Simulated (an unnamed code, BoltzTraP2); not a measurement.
## Strain and the band edges of Ba2TeS (invented, CuAu-ordered zincblende type)

Wanted: volume and shear deformation potentials of Ba2TeS (invented, CuAu-ordered zincblende type), with elastic constants from the same runs. The cell was relaxed beforehand at this level; its volume lies 9.2 % under that of the starting entry.

Calculated with the unnamed code; DFT PBE, scalar-relativistic, plane waves, PAW.

### 1. Starting point

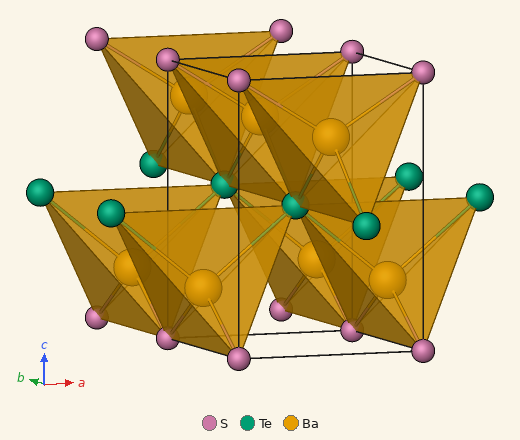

The cell as given, slightly off an axis (sulfur pink, tellurium teal, barium orange). 1×2×1 cells are drawn. Some periodic images of atoms are drawn too.

As a file:

```cif
data_structure
_symmetry_space_group_name_H-M 'P-4m2'
_symmetry_Int_Tables_number 115
_cell_length_a 5.2366
_cell_length_b 5.2366
_cell_length_c 7.4286
_cell_angle_alpha 90.000
_cell_angle_beta 90.000
_cell_angle_gamma 90.000
_cell_volume 203.71
loop_
_atom_site_label
_atom_site_type_symbol
_atom_site_symmetry_multiplicity
_atom_site_Wyckoff_symbol
_atom_site_fract_x
_atom_site_fract_y
_atom_site_fract_z
_atom_site_occupancy
S1 S 1 a 0.00000 0.00000 0.00000 1
Te1 Te 1 c 0.50000 0.50000 0.50000 1
Ba1 Ba 2 g 0.00000 0.50000 0.21764 1
```

### 2. Tight relaxation

The runs that follow take small differences, which need a base closer to rest than an ordinary relaxation gives.

Contents of input.yaml:

```yaml
crystal:
  lattice:
    - [5.236633722, 0.0, 0.0]
    - [0.0, 5.236633722, 0.0]
    - [0.0, 0.0, 7.4286447537]
  atoms:
    - { symbol: S, position: [0.0, 0.0, 0.0] }
    - { symbol: Te, position: [0.5, 0.5, 0.5] }
    - { symbol: Ba, position: [0.0, 0.5, 0.2176359505] }
    - { symbol: Ba, position: [0.5, 0.0, 0.7823640495] }
kpoints:
  mp_grid: { grid: [6, 6, 4] }
hamiltonian:
  xc: pbe
scf:
  occupations: { method: fixed }
output:
  forces: true
  stress: true
  eigenvalues: true
relax:
  adjacent_minimum: "off"
  f_tol: 0.001
  max_steps: 60
  cell: { stress_tol: 0.01 }
```

Run with:

```bash
$ dft run input.yaml --threads 2 --pin off --max-ram 5120MiB --backend cpu --events-out ev --progress --plain --runs-dir out
```

Numbers of over 12 decimals in the logs are rounded to 6 here.

The program printed:

```text
Engine: dft, aarch64-unknown-linux-gnu
Pseudopotentials: kind: paw
Pseudopotential: S, paw, valence charge 6, recommended cutoff 420 eV (normal), S.paw
Pseudopotential: Te, paw, valence charge 16, recommended cutoff 420 eV (normal), Te.paw
Pseudopotential: Ba, paw, valence charge 10, recommended cutoff 420 eV (normal), Ba.paw
Functional definition: PBE
  parameter kappa = 0.804
[...]
F+E_penalty+E_count = -19787.93795559 eV   max|allowed force component| = 4.259e-4 eV/Å   (the final SCF, on the basis selected at the relaxed cell)
  cell:  # Å, volume = 203.6372 Å³
    - [5.251326, 0, 2.087657998257277e-18]
    - [0, 5.251326, 0]
    - [2.9615341571666555e-18, 0, 7.384469]
  atoms:
    - { symbol: S, position: [0, 0, 0] }
    - { symbol: Te, position: [0.5, 0.5, 0.500000] }
    - { symbol: Ba, position: [0, 0.5, 0.217170] }
    - { symbol: Ba, position: [0.5, 0.0, 0.782830] }
[key lines of the parts left out:]
SCF converged after 7 iterations
Free energy (F): -19787.937956 eV
Fermi energy:    3.332266 eV
P = ⅓ Tr σ = -0.0012 GPa (-0.012 kbar)
```

Elapsed: 53 s, on 2 threads of Arm Neoverse V2, shared host; peak memory 0.49 GiB.

Relaxation path:

```tsv
step	energy less that of the first step (eV)	largest force component (eV/Å)	pressure (GPa)	volume (Å³)
1	0.0000	0.0015	-0.01	203.71
2	0.0000	0.0004	0.00	203.66
3	0.0000	0.0018	0.01	203.53
4	0.0000	0.0012	0.01	203.59
5	-0.0001	0.0001	0.00	203.64
6	-0.0001	0.0004	0.00	203.64
7*	-0.0001	0.0004	0.00	203.64
```

Relaxation steps marked * repeat the geometry before them on a plane-wave basis chosen anew for their cell, so energy and pressure can jump there.

The run keeps the 8 symmetry operations that it works with, so distortions that break them were not tested.

```tsv
conventional cell, symmetrised	before	after	change
a (Å)	5.237	5.251	+0.3 %
b (Å)	5.237	5.251	+0.3 %
c (Å)	7.429	7.384	-0.6 %
volume (Å³/atom)	50.93	50.91	-0.0 %
```

Numbers from this step:

```yaml
free_energy: -19787.9380 eV
pressure: -0.001151 GPa
energy_per_atom: -4946.9845 eV
volume_per_atom: 50.91 Å³
vbm_k: 0, 0, 0
cbm_k: 0, 0, 0
gap_on_the_ground_state_mesh: 2.247 eV
direct_gap_on_the_ground_state_mesh: 2.247 eV
```

The cell shrank by 0.0 % in volume.

### 3. Curvature at the band edges

The curvature is taken from levels at small steps around each extremum, in 13 directions and at two step lengths.

Contents of input.yaml:

```yaml
crystal:
  lattice:
    - [5.2513255537, 0.0, 0.0]
    - [0.0, 5.2513255537, 0.0]
    - [0.0, 0.0, 7.3844693689]
  atoms:
    - { symbol: S, position: [0.0, 0.0, 0.0] }
    - { symbol: Te, position: [0.5, 0.5, 0.5] }
    - { symbol: Ba, position: [0.0, 0.5, 0.2171703139] }
    - { symbol: Ba, position: [0.5, 0.0, 0.7828296861] }
kpoints:
  mp_grid: { grid: [6, 6, 4] }
hamiltonian:
  xc: pbe
scf:
  occupations: { method: gaussian, width: 0.01 }
  n_extra_bands: 10
output:
  eigenvalues: true
  eigenstates:
    kpoints:
      - [0.0, 0.0, 0.0]
      - [0.006686195, 0.0, 0.0]
      - [0.0, 0.006686195, 0.0]
      - [0.0, 0.0, 0.009402198]
      - [0.004727854, 0.004727854, 0.0]
      - [0.004727854, -0.004727854, 0.0]
      - [0.004727854, 0.0, 0.006648358]
      - [0.004727854, 0.0, -0.006648358]
      [... 204 more points cut here ...]
checkpoint:
  read: start.run
  write: ck
  compress: false
  write_wavefunctions: false
  write_every: 100000
```

The program printed:

```text
Warning: checkpoint.read: basis.xc_grid differs: saved 2, current 1 (points along each axis for each point of the dense box; where the key is left out runs that use forces, runs that use the stress, dielectric runs by a finite field, finite-displacement phonons, runs of phonons.displacement_patterns under a GGA or a meta-GGA, phonons by method: dfpt, dielectric runs by the response, runs on support functions, runs on [...]
[...]
--- Band table (eV; the first three rows and the last of 30) ---
  k-point 0: bands = [... 17 lower, 2.5009, 2.6636, 3.3323, 3.3323, 5.5792, 6.4600, 7.3436, 7.6643, ... 6 higher]
  k-point 1: bands = [... 17 lower, 2.5353, 2.5353, 3.2708, 3.2708, 5.9891, 6.5436, 7.5923, 7.6988, ... 6 higher]
  k-point 2: bands = [... 17 lower, 2.5755, 2.5755, 3.2042, 3.2042, 6.4540, 6.8674, 7.4491, 7.5092, ... 6 higher]
  k-point 29: bands = [... 17 lower, 2.8679, 2.8679, 3.0861, 3.2193, 6.1296, 6.5114, 7.0298, 7.0298, ... 6 higher]
[key lines of the parts left out:]
SCF converged after 2 iterations
Free energy (F): -19787.938099 eV
Fermi energy:    4.455746 eV
```

It took 56 s on 2 threads; peak memory 0.86 GiB.

This step gave:

```yaml
free_energy: -19787.9381 eV
gap: 2.247 eV
least_direct_gap_at_the_extrema: 2.247 eV
```

Principal masses from central differences at 0.008 and 0.03 1/Å; none where several bands meet, where no mass tensor could be fitted or where the gap at the point is too small for a parabola. Band extrema:

```tsv
band	point	k1	k2	k3	valleys in the zone	degeneracy	E - E_VBM (eV)	direct gap there (eV)	m1 (m_e)	m2 (m_e)	m3 (m_e)	DOS mass of one valley (m_e)	conductivity mass (m_e)	non-parabolicity (1/eV)
conduction	Γ	0	0	0	1	1	2.247	2.247	0.359	0.497	0.497	0.446	0.441	-
conduction	A	-0.5	-0.5	-0.5	1	1	2.797	2.91	1.72	1.72	10.3	3.13	2.39	-
valence	Γ	0	0	0	1	2	0	2.247	-	-	-	-	-	-
valence	A	-0.5	-0.5	-0.5	1	1	-0.113	2.91	1.57	1.57	12.3	3.12	2.21	-
```

The refined gap is 2.247 eV, within a few meV of the value on the ground-state mesh. Spin–orbit coupling is left out, and with these heavy atoms it can move the edges and change the masses.

### 4. Strained cell: uniform, +0.5 %

Uniform scaling of the cell gives the volume potentials and the stiffness against it.

The cell differs from the one that the last finished run ended in (a 5.251 → 5.278 Å, b 5.251 → 5.278 Å, c 7.384 → 7.421 Å).

Contents of input.yaml:

```yaml
crystal:
  lattice:
    - [5.2775821814, 0.0, 0.0]
    - [0.0, 5.2775821814, 0.0]
    - [0.0, 0.0, 7.4213917157]
  atoms:
    - { symbol: S, position: [0.0, 0.0, 0.0] }
    - { symbol: Te, position: [0.5, 0.5, 0.5] }
    - { symbol: Ba, position: [0.0, 0.5, 0.2171703139] }
    - { symbol: Ba, position: [0.5, 0.0, 0.7828296861] }
kpoints:
  mp_grid: { grid: [4, 4, 4] }
hamiltonian:
  xc: pbe
scf:
  occupations: { method: gaussian, width: 0.01 }
  n_extra_bands: 8
output:
  forces: true
  stress: true
  eigenvalues: true
  eigenstates: { kpoints: [[0.0, 0.0, 0.0], [0.5, 0.5, 0.5], [0.0, 0.0, 0.0]] }
  write_potential: true
  volumetric_format: npy
relax:
  adjacent_minimum: "off"
  f_tol: 0.002
  max_steps: 30
```

The program printed:

```text
[...]
k-point 17: bands = [... 17 lower, 2.7701, 2.7701, 2.9808, 3.1086, 6.0187, 6.4047, 6.9132, 6.9132, ... 4 higher]
--- Relaxed structure (3 steps of the walk, 3 accepted, 0 SCFs on fresh bases) ---
  F+E_penalty+E_count = -19787.93448771 eV   max|allowed force component| = 2.026e-5 eV/Å
  atoms:
    - { symbol: S, position: [0, 0.0, 0] }
    - { symbol: Te, position: [0.5, 0.5, 0.500000] }
    - { symbol: Ba, position: [0, 0.5, 0.217406] }
    - { symbol: Ba, position: [0.5, 0.0, 0.782594] }
[key lines of the parts left out:]
SCF converged after 5 iterations
Free energy (F): -19787.934488 eV
Fermi energy:    4.339651 eV
P = ⅓ Tr σ = -0.3290 GPa (-3.290 kbar)
```

It took 15 s on 2 threads; peak memory 0.45 GiB; 30 s of CPU time.

No atom moved by 0.005 Å in the relaxation.

A gap read on the k-mesh alone can miss the band edges.

From the run's Fermi level; bands 1 to 21 are filled. Levels at the listed points:

```tsv
k1	k2	k3	band 19 (eV)	band 20 (eV)	band 21 (eV)	band 22 (eV)	band 23 (eV)	band 24 (eV)
0	0	0	-1.766	-1.117	-1.117	1.117	2.005	2.877
0.5	0.5	0.5	-1.57	-1.359	-1.231	1.679	2.065	2.574
0	0	0	-1.766	-1.117	-1.117	1.117	2.005	2.877
```

The pressure is -0.33 GPa.

### 5. Strained cell: uniform, -0.5 %

The same strain reversed: the difference of the two runs gives the linear term.

The cell differs from the one that the last finished run ended in (a 5.278 → 5.225 Å, b 5.278 → 5.225 Å, c 7.421 → 7.348 Å).

input.yaml, as its differences from that of step 4:

```diff
@@ -2,5 +2,5 @@
   lattice:
-    - [5.2775821814, 0.0, 0.0]
-    - [0.0, 5.2775821814, 0.0]
-    - [0.0, 0.0, 7.4213917157]
+    - [5.2250689259, 0.0, 0.0]
+    - [0.0, 5.2250689259, 0.0]
+    - [0.0, 0.0, 7.3475470221]
   atoms:
```

The program printed:

```text
[...]
Crystal: 4 atoms, lattice volume = 200.598 Å³
Basis set: ecut = 420 eV, 3929 PW (Γ), exchange–correlation on 72×72×100 points (8 copies of the dense FFT grid, shifted against one another)
Bands: 29, of which v1, the nominal top of the filled ones, is band 21 counted from 1 (20 counted from 0)
Symmetry: 8 space group operations
[...]
k-point 17: bands = [... 17 lower, 2.9679, 2.9679, 3.1945, 3.3330, 6.2436, 6.6182, 7.1492, 7.1492, ... 4 higher]
--- Relaxed structure (3 steps of the walk, 3 accepted, 0 SCFs on fresh bases) ---
  F+E_penalty+E_count = -19787.93441825 eV   max|allowed force component| = 1.171e-4 eV/Å
  atoms:
    - { symbol: S, position: [0, 0.0, 0] }
    - { symbol: Te, position: [0.5, 0.5, 0.5] }
    - { symbol: Ba, position: [0, 0.5, 0.217016] }
    - { symbol: Ba, position: [0.5, 0.0, 0.782984] }
[key lines of the parts left out:]
SCF converged after 4 iterations
Free energy (F): -19787.934418 eV
Fermi energy:    4.574957 eV
P = ⅓ Tr σ = 0.3498 GPa (3.498 kbar)
```

Elapsed: 14 s, on 2 threads; peak memory 0.45 GiB; 27 s of CPU time.

No atom moved by 0.005 Å in the relaxation.

From the run's Fermi level; bands 1 to 21 are filled. Levels at the listed points:

```tsv
k1	k2	k3	band 19 (eV)	band 20 (eV)	band 21 (eV)	band 22 (eV)	band 23 (eV)	band 24 (eV)
0	0	0	-1.819	-1.131	-1.131	1.131	2.001	2.899
0.5	0.5	0.5	-1.607	-1.38	-1.242	1.669	2.043	2.574
0	0	0	-1.819	-1.131	-1.131	1.131	2.001	2.899
```

The pressure is 0.35 GPa.

### 6. Strained cell: along x, +0.5 %

A stretch along x gives the potentials and stresses for that axis.

The cell differs from the one that the last finished run ended in (a 5.225 → 5.278 Å, b 5.225 → 5.251 Å, c 7.348 → 7.384 Å).

input.yaml, as its differences from that of step 5:

```diff
@@ -2,5 +2,5 @@
   lattice:
-    - [5.2250689259, 0.0, 0.0]
-    - [0.0, 5.2250689259, 0.0]
-    - [0.0, 0.0, 7.3475470221]
+    - [5.2775821814, 0.0, 0.0]
+    - [0.0, 5.2513255537, 0.0]
+    - [0.0, 0.0, 7.3844693689]
   atoms:
```

The program printed:

```text
[...]
Crystal: 4 atoms, lattice volume = 204.655 Å³
Basis set: ecut = 420 eV, 4001 PW (Γ), exchange–correlation on 72×72×100 points (8 copies of the dense FFT grid, shifted against one another)
Bands: 29, of which v1, the nominal top of the filled ones, is band 21 counted from 1 (20 counted from 0)
Symmetry: 4 space group operations
[...]
k-point 26: bands = [... 17 lower, 2.8317, 2.8374, 3.0532, 3.1833, 6.0914, 6.4754, 6.9820, 6.9955, ... 4 higher]
--- Relaxed structure (3 steps of the walk, 3 accepted, 0 SCFs on fresh bases) ---
  F+E_penalty+E_count = -19787.93722046 eV   max|allowed force component| = 9.440e-4 eV/Å
  atoms:
    - { symbol: S, position: [0.0, 0, -0.00053279] }
    - { symbol: Te, position: [0.5, 0.500000, 0.499518] }
    - { symbol: Ba, position: [0.0, 0.500000, 0.217664] }
    - { symbol: Ba, position: [0.5, 0, 0.783351] }
[key lines of the parts left out:]
SCF converged after 4 iterations
Free energy (F): -19787.937220 eV
Fermi energy:    4.419007 eV
P = ⅓ Tr σ = -0.1141 GPa (-1.141 kbar)
```

It took 20 s on 2 threads; peak memory 0.48 GiB.

Hardly anything moved in the relaxation; the energy changed by under 0.2 meV an atom.

From the run's Fermi level; bands 1 to 21 are filled. Levels at the listed points:

```tsv
k1	k2	k3	band 19 (eV)	band 20 (eV)	band 21 (eV)	band 22 (eV)	band 23 (eV)	band 24 (eV)
0	0	0	-1.785	-1.132	-1.12	1.12	2.003	2.884
0.5	0.5	0.5	-1.582	-1.366	-1.236	1.672	2.056	2.563
0	0	0	-1.785	-1.132	-1.12	1.12	2.003	2.884
```

### 7. Strained cell: along x, -0.5 %

The same strain reversed: the difference of the two runs gives the linear term.

The cell differs from the one that the last finished run ended in (a 5.278 → 5.225 Å).

input.yaml, as its differences from that of step 6:

```diff
@@ -2,3 +2,3 @@
   lattice:
-    - [5.2775821814, 0.0, 0.0]
+    - [5.2250689259, 0.0, 0.0]
     - [0.0, 5.2513255537, 0.0]
```

The program printed:

```text
[...]
Crystal: 4 atoms, lattice volume = 202.619 Å³
Basis set: ecut = 420 eV, 3977 PW (Γ), exchange–correlation on 72×72×100 points (8 copies of the dense FFT grid, shifted against one another)
Bands: 29, of which v1, the nominal top of the filled ones, is band 21 counted from 1 (20 counted from 0)
Symmetry: 4 space group operations
[...]
k-point 26: bands = [... 17 lower, 2.8985, 2.9047, 3.1197, 3.2561, 6.1691, 6.5462, 7.0650, 7.0788, ... 4 higher]
--- Relaxed structure (4 steps of the walk, 4 accepted, 0 SCFs on fresh bases) ---
  F+E_penalty+E_count = -19787.93722087 eV   max|allowed force component| = 6.936e-5 eV/Å
  atoms:
    - { symbol: S, position: [0.0, 0.0, 0.000519654] }
    - { symbol: Te, position: [0.5, 0.5, 0.500509] }
    - { symbol: Ba, position: [0.0, 0.5, 0.216748] }
    - { symbol: Ba, position: [0.5, 0.0, 0.782223] }
[key lines of the parts left out:]
SCF converged after 4 iterations
Free energy (F): -19787.937221 eV
Fermi energy:    4.499443 eV
P = ⅓ Tr σ = 0.1144 GPa (1.144 kbar)
```

It took 27 s on 2 threads; peak memory 0.48 GiB; 53 s of CPU time.

Hardly anything moved in the relaxation; the energy changed by under 0.2 meV an atom.

From the run's Fermi level; bands 1 to 21 are filled. Levels at the listed points:

```tsv
k1	k2	k3	band 19 (eV)	band 20 (eV)	band 21 (eV)	band 22 (eV)	band 23 (eV)	band 24 (eV)
0	0	0	-1.806	-1.133	-1.121	1.121	1.997	2.886
0.5	0.5	0.5	-1.595	-1.38	-1.243	1.67	2.047	2.566
0	0	0	-1.806	-1.133	-1.121	1.121	1.997	2.886
```

[end of part 1 of 2]

[Launcher and loader lines and one remark on files are left out of these logs.]

[Logs are printed without paths, hosts, clocks, repeated set-up lines and the standing remarks that a program may print on its own settings, such as how far it seeks lower states.]

[Hosts, paths, dates, database ids (printed as entryN), source tags and the programs' standing remarks are cut or masked in the printed files.]
